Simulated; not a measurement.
# Layer-resolved density of states of Ba/Pb(111)

The density of states of Ba/Pb(111), projected onto the atoms of each layer (PBE, 5 × 5 k-points in the plane). Symbols along the top name the layers, the dashed line is the Fermi level. The brightest or darkest 1 % of values share one colour.

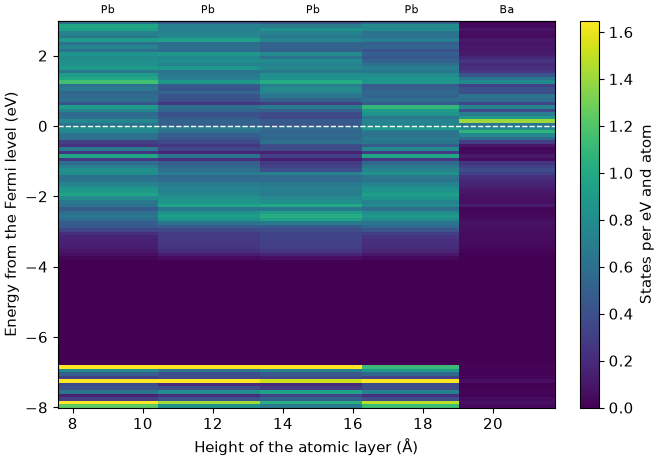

Within 1 eV of the Fermi level the Pb layer at 17.7 Å has the most states, 0.67 per eV and atom, and the Pb layers at 11.9 and 14.9 Å the fewest, 0.44. There is one Ba atom to 42.4 Å² of surface. Ba sits on the upper face alone, in fcc hollows; whether it would rather sit elsewhere isn't told here. The lower face is bare. Only some of the empty bands were computed, so the map stops below the last of them and may lack states near its top. Spin–orbit coupling is left out.

The run (relaxation of atoms and DOS, PBE, BaPb16, 17 atoms, k-mesh 5×5×1, cutoff 420 eV) took 2.8 min on 4 threads of Intel Xeon Platinum 8124M at 3.00GHz (Skylake/Cascade Lake), shared host.
